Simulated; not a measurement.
# CO on Mg(0001): change of the work function, part 2 of 5

How does CO on the top site change the work function of Mg(0001) as the layer fills?

Plane-wave DFT, PBEsol, built-in PAW (the session's first sound run).

So far, work function, upper face (eV): step 2 (the clean slab) 3.79.

## Step 3: Adsorbate added, k-mesh 4×4×1, coverage 0.111 ML

System of this step: CO/Mg(0001). The cell holds 38 atoms: 36 Mg, 1 C and 1 O. Cell: a = 9.630 Å, b = 9.630 Å, c = 29.089 Å, α = 90.0°, β = 90.0°, γ = 60.0°. Vacuum lies along c.

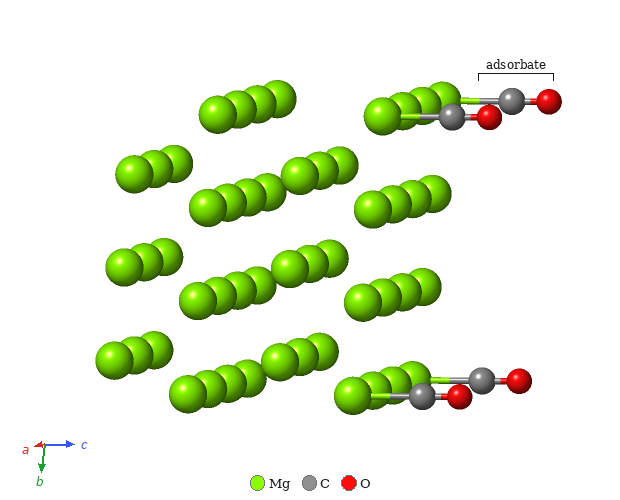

The cell of this step (magnesium green, carbon grey, oxygen red). Some periodic images of atoms are drawn too.

The clean slab as it ended is repeated in the plane and the adsorbate is set on one face; the cell's size fixes the coverage, and the k-mesh shrinks with it to keep the sampling density about even. Adsorbate and upper layers relax, since the dipole depends on the height.

Contents of input.yaml:

```yaml
crystal:
  lattice:
    - [9.6299999999, 0.0, 0.0]
    - [4.815, 8.3398246384, 0.0]
    - [0.0, 0.0, 29.0888177495]
  atoms:
    - { symbol: Mg, position: [0.2222222222, 0.2222222222, 0.3093972425] }
    - { symbol: Mg, position: [0.0, 0.0, 0.3990028092] }
    - { symbol: Mg, position: [0.2222222222, 0.2222222222, 0.4870308534] }
    - { symbol: Mg, position: [0.0, 0.0, 0.5761257777] }
    - { symbol: Mg, position: [0.2222222222, 0.5555555556, 0.3093972425] }
    - { symbol: Mg, position: [0.0, 0.3333333333, 0.3990028092] }
    - { symbol: Mg, position: [0.2222222222, 0.5555555556, 0.4870308534] }
    - { symbol: Mg, position: [0.0, 0.3333333333, 0.5761257777] }
    - { symbol: Mg, position: [0.2222222222, 0.8888888889, 0.3093972425] }
    - { symbol: Mg, position: [0.0, 0.6666666667, 0.3990028092] }
    - { symbol: Mg, position: [0.2222222222, 0.8888888889, 0.4870308534] }
    - { symbol: Mg, position: [0.0, 0.6666666667, 0.5761257777] }
    - { symbol: Mg, position: [0.5555555556, 0.2222222222, 0.3093972425] }
    - { symbol: Mg, position: [0.3333333333, 0.0, 0.3990028092] }
    - { symbol: Mg, position: [0.5555555556, 0.2222222222, 0.4870308534] }
    - { symbol: Mg, position: [0.3333333333, 0.0, 0.5761257777] }
    - { symbol: Mg, position: [0.5555555556, 0.5555555556, 0.3093972425] }
    - { symbol: Mg, position: [0.3333333333, 0.3333333333, 0.3990028092] }
    - { symbol: Mg, position: [0.5555555556, 0.5555555556, 0.4870308534] }
    - { symbol: Mg, position: [0.3333333333, 0.3333333333, 0.5761257777] }
    - { symbol: Mg, position: [0.5555555556, 0.8888888889, 0.3093972425] }
    - { symbol: Mg, position: [0.3333333333, 0.6666666667, 0.3990028092] }
    - { symbol: Mg, position: [0.5555555556, 0.8888888889, 0.4870308534] }
    - { symbol: Mg, position: [0.3333333333, 0.6666666667, 0.5761257777] }
    - { symbol: Mg, position: [0.8888888889, 0.2222222222, 0.3093972425] }
    - { symbol: Mg, position: [0.6666666667, 0.0, 0.3990028092] }
    - { symbol: Mg, position: [0.8888888889, 0.2222222222, 0.4870308534] }
    - { symbol: Mg, position: [0.6666666667, 0.0, 0.5761257777] }
    - { symbol: Mg, position: [0.8888888889, 0.5555555556, 0.3093972425] }
    - { symbol: Mg, position: [0.6666666667, 0.3333333333, 0.3990028092] }
    - { symbol: Mg, position: [0.8888888889, 0.5555555556, 0.4870308534] }
    - { symbol: Mg, position: [0.6666666667, 0.3333333333, 0.5761257777] }
    - { symbol: Mg, position: [0.8888888889, 0.8888888889, 0.3093972425] }
    - { symbol: Mg, position: [0.6666666667, 0.6666666667, 0.3990028092] }
    - { symbol: Mg, position: [0.8888888889, 0.8888888889, 0.4870308534] }
    - { symbol: Mg, position: [0.6666666667, 0.6666666667, 0.5761257777] }
    - { symbol: C, position: [0.0, 0.0, 0.6507248907] }
    - { symbol: O, position: [0.0, 0.0, 0.6906027575] }
kpoints:
  mp_grid: { grid: [4, 4, 1] }
hamiltonian:
  xc: pbesol
scf:
  occupations: { method: fermi_dirac, width: 0.1 }
  convergence: { dr2_threshold: 1.0e-08 }
efield:
  axis: 3
  dipole_correction: true
  ramp_position: 0.97
  ramp_width: 0.06
relax:
  f_tol: 0.02
  max_steps: 60
  constraints:
    - { sites: [0, 1, 4, 5, 8, 9, 12, 13, 16, 17, 20, 21, 24, 25, 28, 29, 32, 33] }
output:
  bader: true
  write_potential: true
  write_density: true
  volumetric_format: npy
```

The run is started by

```bash
> dft run input.yaml --threads 4 --pin off --max-ram 12288MiB --backend cpu --events-out ev --progress --plain --runs-dir out
```

Numbers of over 12 decimals in the logs are rounded to 6 here.

What it wrote:

```text
[...]
Crystal: 38 atoms, lattice volume = 2336.196 Å³
Basis set: ecut = 420 eV, 45535 PW (Γ), exchange–correlation on 144×144×400 points (8 copies of the dense FFT grid, shifted against one another)
Bands: 223, of which v1, the nominal top of the filled ones, is band 185 counted from 1 (184 counted from 0)
Symmetry: 6 space group operations
[...]
k-points: 4 of 16 (time reversal used)
[...]
SCF iter   1: F=—  HF=-69633.605133 eV  |F-HF|=—  |Δ(HF+E_count)|=         —  Δρ=1.83e-3  dr2=1.86e-1  ethr=1.77e-3  p=-0.237 e·Å  D=-1.84e-2 V/Å  ΔV_dip=0.53 eV  dr2_dipole=1.14e-2  V_vac-E_F(+/−)=4.36/3.83 eV  ⟨swp⟩=17.2  Hψ=5666  notcnv=0  defer=7
[...]
SCF iter   8: F=-69633.572303 eV  HF=-69633.572303 eV  |F-HF|=1.37e-8  |Δ(HF+E_count)|=   2.47e-8  Δρ=1.28e-7  dr2=7.06e-10  ethr=2.70e-12  p=-0.090 e·Å  D=-6.98e-3 V/Å  ΔV_dip=0.20 eV  dr2_dipole=1.73e-12  V_vac-E_F(+/−)=4.02/3.82 eV  ⟨swp⟩=9.5  Hψ=4571  notcnv=0
SCF 1 converged in 8 iterations: F = -69633.572303 eV  dr2 = 7.06e-10
[...]
relax step   1: F+E_penalty+E_count = -69633.57230315 eV  Δ(F+E_penalty+E_count) = +0.000e0 eV  max|allowed force component| = 1.137e0 eV/Å  Δτ_max = 0.0000 Å  (8 SCF iters, accepted)
[...]
SCF iter   7: F=-69633.583932 eV  HF=-69633.583932 eV  |F-HF|=3.75e-9  |Δ(HF+E_count)|=   1.85e-8  Δρ=1.21e-7  dr2=8.65e-10  ethr=2.70e-12  p=-0.077 e·Å  D=-5.98e-3 V/Å  ΔV_dip=0.17 eV  dr2_dipole=6.65e-11  V_vac-E_F(+/−)=3.99/3.82 eV  ⟨swp⟩=9.2  Hψ=4722  notcnv=0
SCF 2 converged in 7 iterations: F = -69633.583932 eV  dr2 = 8.65e-10
[...]
relax step   2: F+E_penalty+E_count = -69633.58393159 eV  Δ(F+E_penalty+E_count) = -1.163e-2 eV  max|allowed force component| = 1.893e-1 eV/Å  Δτ_max = 0.0240 Å  (7 SCF iters, accepted)
SCF iter   1: F=—  HF=-69633.585004 eV  |F-HF|=—  |Δ(HF+E_count)|=         —  Δρ=1.33e-4  dr2=5.73e-4  ethr=1.68e-6  p=-0.077 e·Å  D=-5.98e-3 V/Å  ΔV_dip=0.17 eV  dr2_dipole=9.21e-5  V_vac-E_F(+/−)=3.99/3.82 eV  ⟨swp⟩=3.2  Hψ=1477  notcnv=0  defer=7
[...]
SCF iter   6: F=-69633.584470 eV  HF=-69633.584470 eV  |F-HF|=9.52e-9  |Δ(HF+E_count)|=   2.61e-8  Δρ=1.64e-7  dr2=1.20e-9  ethr=2.70e-12  p=-0.074 e·Å  D=-5.76e-3 V/Å  ΔV_dip=0.17 eV  dr2_dipole=2.02e-11  V_vac-E_F(+/−)=3.98/3.82 eV  ⟨swp⟩=9.0  Hψ=4538  notcnv=0
SCF 3 converged in 6 iterations: F = -69633.584470 eV  dr2 = 1.20e-9
relax step   3: F+E_penalty+E_count = -69633.58447008 eV  Δ(F+E_penalty+E_count) = -5.385e-4 eV  max|allowed force component| = 1.374e-2 eV/Å  Δτ_max = 0.0075 Å  (6 SCF iters, accepted)
NSCF: frozen V_eff on 4 k-points
[...]
SCF converged after 6 iterations
Free energy (F): -69633.584470 eV
[...]
Internal energy: -69632.952451 eV  (E = F + TS)
E sigma→0 (E₀):  -69633.268461 eV
Entropy (-TS):   -0.632019 eV (-16.632 meV/atom)
Fermi energy:    -0.401477 eV
Dipole field:    D = -0.005762 V/Å  (p = -0.074390 e·Å, saw-weighted, corrected)
Work function:   Φ+ = 3.9848 eV   Φ− = 3.8172 eV
[...]
--- Forces (eV/Å), atoms counted from 1 ---
  atom   1  Mg     0.01711445     0.00988103     0.00500782
  atom   2  Mg    -0.00000000     0.00000000     0.04373234
  atom   3  Mg    -0.00042672    -0.00024637     0.00006790
  atom   4  Mg     0.00000000     0.00000000    -0.01161587
  atom   5  Mg    -0.00000000    -0.01976206     0.00500782
  atom   6  Mg     0.01144400     0.01437768    -0.01218222
  atom   7  Mg     0.00000000     0.00049274     0.00006790
  atom   8  Mg     0.00009238     0.00039852     0.00011850
  atom   9  Mg    -0.00980921     0.00566335    -0.00504359
  atom  10  Mg    -0.00672944    -0.01709964    -0.01218222
  atom  11  Mg     0.00005843    -0.00003374     0.00006943
  atom  12  Mg    -0.00029894    -0.00027926     0.00011850
  atom  13  Mg    -0.01711445     0.00988103     0.00500782
  atom  14  Mg     0.01817344     0.00272195    -0.01218222
  atom  15  Mg     0.00042672    -0.00024637     0.00006790
  atom  16  Mg     0.00039132    -0.00011926     0.00011850
  atom  17  Mg     0.02095864     0.01210048     0.00469827
  atom  18  Mg     0.00000000     0.00000000     0.00793755
  atom  19  Mg    -0.00020350    -0.00011749    -0.00069321
  atom  20  Mg     0.00000000    -0.00000000     0.00148809
  atom  21  Mg    -0.00000000    -0.02420095     0.00469827
  atom  22  Mg     0.00672944    -0.01709964    -0.01218222
  atom  23  Mg     0.00000000     0.00023498    -0.00069321
  atom  24  Mg     0.00029894    -0.00027926     0.00011850
  atom  25  Mg    -0.00000000    -0.01132670    -0.00504359
  atom  26  Mg    -0.01817344     0.00272195    -0.01218222
  atom  27  Mg     0.00000000     0.00006747     0.00006943
  atom  28  Mg    -0.00039132    -0.00011926     0.00011850
  atom  29  Mg    -0.02095864     0.01210048     0.00469827
  atom  30  Mg    -0.01144400     0.01437768    -0.01218222
  atom  31  Mg     0.00020350    -0.00011749    -0.00069321
  atom  32  Mg    -0.00009238     0.00039852     0.00011850
  atom  33  Mg     0.00980921     0.00566335    -0.00504359
  atom  34  Mg     0.00000000    -0.00000000     0.00655052
  atom  35  Mg    -0.00005843    -0.00003374     0.00006943
  atom  36  Mg     0.00000000    -0.00000000     0.00100794
  atom  37  C      0.00000000    -0.00000000    -0.00276298
  atom  38  O     -0.00000000     0.00000000     0.01373623
  max |Σ_I F_I| component: 1.13e-5 eV/Å
--- Band table (eV) ---
  k-point 0: bands = [... 181 lower, -0.7249, -0.7242, -0.6501, -0.1186, -0.1186, -0.0329, -0.0237, -0.0237, ... 34 higher]
  k-point 1: bands = [... 181 lower, -0.6046, -0.5332, -0.4939, -0.3223, -0.3010, -0.1753, 0.1490, 0.1904, ... 34 higher]
  k-point 2: bands = [... 181 lower, -0.8851, -0.6577, -0.3637, -0.3411, -0.3154, -0.3137, -0.2016, -0.0297, ... 34 higher]
  k-point 3: bands = [... 181 lower, -1.0241, -0.9311, -0.7279, -0.6480, -0.5068, -0.3878, -0.3430, -0.1759, ... 34 higher]
--- Relaxed structure (3 steps of the walk, 3 accepted, 0 SCFs on fresh bases) ---
  F+E_penalty+E_count = -69633.58447008 eV   max|allowed force component| = 1.374e-2 eV/Å
  atoms:
    - { symbol: Mg, position: [0.2222222222, 0.222222, 0.309397] }
    - { symbol: Mg, position: [0, 0, 0.399003] }
    - { symbol: Mg, position: [0.222729, 0.222729, 0.487361] }
    - { symbol: Mg, position: [1.307440773511299e-19, 0, 0.575541] }
    - { symbol: Mg, position: [0.222222, 0.5555555556, 0.309397] }
    - { symbol: Mg, position: [0.0, 0.333333, 0.399003] }
    - { symbol: Mg, position: [0.222729, 0.554543, 0.487361] }
    - { symbol: Mg, position: [-2.313877737195047e-5, 0.334696, 0.576998] }
    - { symbol: Mg, position: [0.222222, 0.888889, 0.309397] }
    - { symbol: Mg, position: [-5.551115123125783e-17, 0.666667, 0.399003] }
    - { symbol: Mg, position: [0.223319, 0.888340, 0.487747] }
    - { symbol: Mg, position: [-2.3138777371978225e-5, 0.665327, 0.576998] }
    - { symbol: Mg, position: [0.5555555556, 0.222222, 0.309397] }
    - { symbol: Mg, position: [0.333333, 1.1199618231108728e-17, 0.399003] }
    - { symbol: Mg, position: [0.554543, 0.222729, 0.487361] }
    - { symbol: Mg, position: [0.334696, -2.3138777371957114e-5, 0.576998] }
    - { symbol: Mg, position: [0.555556, 0.555556, 0.309397] }
    - { symbol: Mg, position: [0.333333, 0.333333, 0.399003] }
    - { symbol: Mg, position: [0.555531, 0.555531, 0.487612] }
    - { symbol: Mg, position: [0.333333, 0.333333, 0.576978] }
    - { symbol: Mg, position: [0.555556, 0.888889, 0.309397] }
    - { symbol: Mg, position: [0.333333, 0.666667, 0.399003] }
    - { symbol: Mg, position: [0.555531, 0.888939, 0.487612] }
    - { symbol: Mg, position: [0.334696, 0.665327, 0.576998] }
    - { symbol: Mg, position: [0.888889, 0.222222, 0.309397] }
    - { symbol: Mg, position: [0.666667, 1.1199618231108728e-17, 0.399003] }
    - { symbol: Mg, position: [0.888340, 0.223319, 0.487747] }
    - { symbol: Mg, position: [0.665327, -2.3138777371957446e-5, 0.576998] }
    - { symbol: Mg, position: [0.888889, 0.555556, 0.309397] }
    - { symbol: Mg, position: [0.666667, 0.333333, 0.399003] }
    - { symbol: Mg, position: [0.888939, 0.555531, 0.487612] }
    - { symbol: Mg, position: [0.665327, 0.334696, 0.576998] }
    - { symbol: Mg, position: [0.888889, 0.888889, 0.309397] }
    - { symbol: Mg, position: [0.666667, 0.666667, 0.399003] }
    - { symbol: Mg, position: [0.888340, 0.888340, 0.487747] }
    - { symbol: Mg, position: [0.666667, 0.666667, 0.577211] }
    - { symbol: C, position: [0, 0, 0.650291] }
    - { symbol: O, position: [1.8680478973280323e-19, 0, 0.689767] }
--- Bader charges: 38 sites ---
  site symbol  charge [e]  shift [e]
     0     Mg      0.0281     0.0000
     1     Mg     -0.0308     0.0000
     2     Mg     -0.0153     0.0000
     3     Mg      0.4830     0.0008
     4     Mg      0.0281     0.0000
     5     Mg     -0.0209     0.0000
     6     Mg     -0.0153     0.0000
     7     Mg      0.0009     0.0000
     8     Mg      0.0297     0.0000
     9     Mg     -0.0209     0.0000
    10     Mg     -0.0101     0.0000
    11     Mg      0.0009     0.0000
    12     Mg      0.0281     0.0000
    13     Mg     -0.0209     0.0000
    14     Mg     -0.0153     0.0000
    15     Mg      0.0009     0.0000
    16     Mg      0.0261     0.0000
    17     Mg     -0.0075     0.0000
    18     Mg     -0.0299     0.0000
    19     Mg      0.0108     0.0000
    20     Mg      0.0261     0.0000
    21     Mg     -0.0209     0.0000
    22     Mg     -0.0300     0.0000
    23     Mg      0.0009     0.0000
    24     Mg      0.0297     0.0000
    25     Mg     -0.0209     0.0000
    26     Mg     -0.0102     0.0000
    27     Mg      0.0009     0.0000
    28     Mg      0.0261     0.0000
    29     Mg     -0.0209     0.0000
    30     Mg     -0.0299     0.0000
    31     Mg      0.0009     0.0000
    32     Mg      0.0297     0.0000
    33     Mg     -0.0315     0.0000
    34     Mg     -0.0101     0.0000
    35     Mg      0.0613     0.0000
    36      C      0.6621     0.0060
    37      O     -1.1128     0.0053
  estimated error of the sums over rays = 3.6e-4 e
```

It took 5.9 min on 4 threads of Intel Xeon Platinum 8259CL at 2.50GHz (Skylake/Cascade Lake), shared host; peak memory 8.5 GiB.

Step by step:

```csv
step,energy less that of the first step (eV),largest force component (eV/Å)
1,0.0000,1.1371
2,-0.0116,0.1893
3,-0.0122,0.0137
```

The run keeps the 6 symmetry operations that it works with, so distortions that break them were not tested.

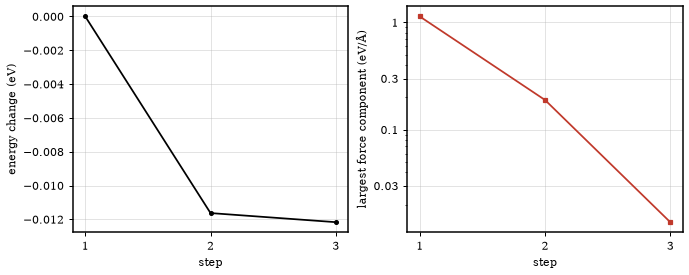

Energy and largest force along the relaxation.

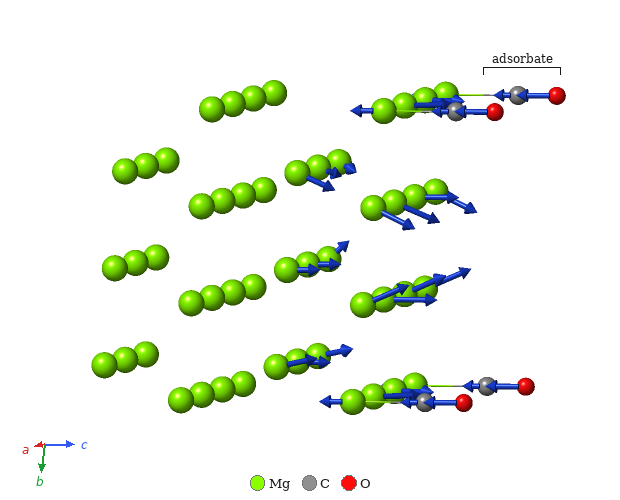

Displacements in the relaxation, exaggerated; the longest in the cell stands for 0.03 Å. Some periodic images of atoms are drawn too.

The atoms that moved most (Å):

```csv
atom,dx,dy,dz,length
Mg36,0.000,0.000,0.032,0.032
Mg24,0.007,-0.011,0.025,0.029
Mg16,0.013,0.000,0.025,0.029
Mg28,-0.013,0.000,0.025,0.029
Mg12,-0.007,-0.011,0.025,0.029
Mg8,0.006,0.011,0.025,0.029
Mg32,-0.006,0.011,0.025,0.029
Mg20,0.000,0.000,0.025,0.025
```

The relaxed structure:

```cif
data_structure
_symmetry_space_group_name_H-M 'P 1'
_symmetry_Int_Tables_number 1
_cell_length_a 9.6300
_cell_length_b 9.6300
_cell_length_c 29.0888
_cell_angle_alpha 90.000
_cell_angle_beta 90.000
_cell_angle_gamma 60.000
_cell_volume 2336.20
loop_
_atom_site_label
_atom_site_type_symbol
_atom_site_fract_x
_atom_site_fract_y
_atom_site_fract_z
_atom_site_occupancy
Mg1 Mg 0.22222 0.22222 0.30940 1
Mg2 Mg 0.00000 0.00000 0.39900 1
Mg3 Mg 0.22273 0.22273 0.48736 1
Mg4 Mg 0.00000 0.00000 0.57554 1
Mg5 Mg 0.22222 0.55556 0.30940 1
Mg6 Mg 0.00000 0.33333 0.39900 1
Mg7 Mg 0.22273 0.55454 0.48736 1
Mg8 Mg 0.99998 0.33470 0.57700 1
Mg9 Mg 0.22222 0.88889 0.30940 1
Mg10 Mg 0.00000 0.66667 0.39900 1
Mg11 Mg 0.22332 0.88834 0.48775 1
Mg12 Mg 0.99998 0.66533 0.57700 1
Mg13 Mg 0.55556 0.22222 0.30940 1
Mg14 Mg 0.33333 0.00000 0.39900 1
Mg15 Mg 0.55454 0.22273 0.48736 1
Mg16 Mg 0.33470 0.99998 0.57700 1
Mg17 Mg 0.55556 0.55556 0.30940 1
Mg18 Mg 0.33333 0.33333 0.39900 1
Mg19 Mg 0.55553 0.55553 0.48761 1
Mg20 Mg 0.33333 0.33333 0.57698 1
Mg21 Mg 0.55556 0.88889 0.30940 1
Mg22 Mg 0.33333 0.66667 0.39900 1
Mg23 Mg 0.55553 0.88894 0.48761 1
Mg24 Mg 0.33470 0.66533 0.57700 1
Mg25 Mg 0.88889 0.22222 0.30940 1
Mg26 Mg 0.66667 0.00000 0.39900 1
Mg27 Mg 0.88834 0.22332 0.48775 1
Mg28 Mg 0.66533 0.99998 0.57700 1
Mg29 Mg 0.88889 0.55556 0.30940 1
Mg30 Mg 0.66667 0.33333 0.39900 1
Mg31 Mg 0.88894 0.55553 0.48761 1
Mg32 Mg 0.66533 0.33470 0.57700 1
Mg33 Mg 0.88889 0.88889 0.30940 1
Mg34 Mg 0.66667 0.66667 0.39900 1
Mg35 Mg 0.88834 0.88834 0.48775 1
Mg36 Mg 0.66667 0.66667 0.57721 1
C37 C 0.00000 0.00000 0.65029 1
O38 O 0.00000 0.00000 0.68977 1
```

Numbers from this step:

```
energy at zero smearing        : -69633.2685 eV
work function, upper face      : 3.985 eV
work function, lower face      : 3.817 eV
dipole along the normal        : -0.07439 e·Å
step between the vacuum levels : 0.1676 eV
```

Running mean over 2.60652 Å of the planar mean; the ramp of the sawtooth is left out. The electron's electrostatic potential energy less the Fermi level by z:

```csv
z (Å),electron's electrostatic potential energy less the Fermi level (eV)
4,3.82
6,3.67
8,-2.12
10,-4.04
12,-4.03
14,-4.02
16,-4.08
18,-1.28
20,3.14
22,3.96
24,3.98
```

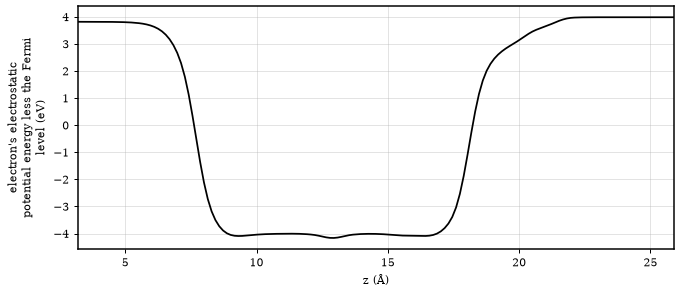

Electron's electrostatic potential energy less the Fermi level, plotted against z.

The relaxation took 3 steps and lowered the energy by 0.012 eV; the largest force on the free atoms ends at 0.014 eV/Å.

The covered face has 3.98 eV, +0.20 eV against the clean one; the bare back face has moved by +0.03 eV, a measure of how thin the slab is.

(Continued in part 3 of 5.)

[Logs are printed without paths, hosts, clocks, repeated set-up lines and the standing remarks that a program may print on its own settings, such as how far it seeks lower states.]

[Hosts, paths, dates, database ids (printed as entryN), source tags and the programs' standing remarks are cut or masked in the printed files.]

[Maps of the electrostatic potential energy from the program leave out the sawtooth potential of an applied field or a dipole correction, so their vacuum need not be flat; planar profiles and work functions include it.]
